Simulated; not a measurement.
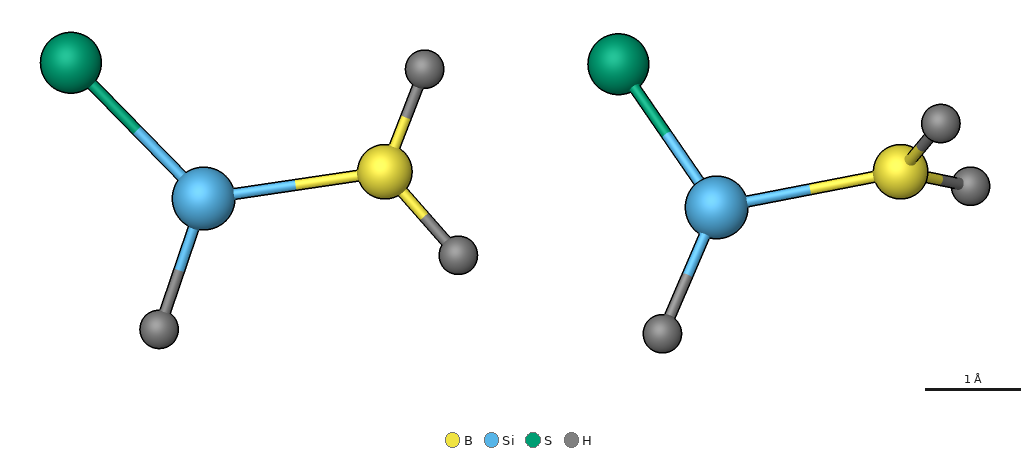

Two geometries of BSiH₃S, drawn at one scale. One is the start of a relaxation, the other its converged end. Style: ball-and-stick. Shown face on.

All numbers below come from RKS PBE0-D4/def2-TZVP. Settings: force threshold 0.005 eV/Å; at most 200 steps.

Q: Which of the two is the end point?

A: The right one is the relaxed one. The atom that moves furthest after the best rigid fit is an H atom (1.18 Å). Largest moves by element: H 1.18 Å, S 0.68 Å, Si 0.13 Å, B 0.02 Å. Some distances before and after: S–Si 1.999 → 1.952 Å, B–Si 1.944 → 1.982 Å, H–Si 1.469 → 1.492 Å, B–H 1.171 → 1.194 Å. Among the angles between lasting bonds that change: B–Si–S 125.7° → 113.8°, S–Si–H 116.5° → 124.8°, B–Si–H 117.8° → 121.3°. Among other motions, groups turn about B–Si by about 90°. After 20 accepted moves (23 points after the start) the energy has fallen by 4.73 kcal/mol. Largest force component: 1.5 eV/Å at the start, 0.0038 eV/Å at the end. The line search rejected the trial steps at points 7, 14, 20 of the run, counted from 0. The forces were under the threshold at step 4 (counted from 0), but the run went on from there. Cost: 40 s on 2 threads of Arm Neoverse V2, with other jobs on the host.
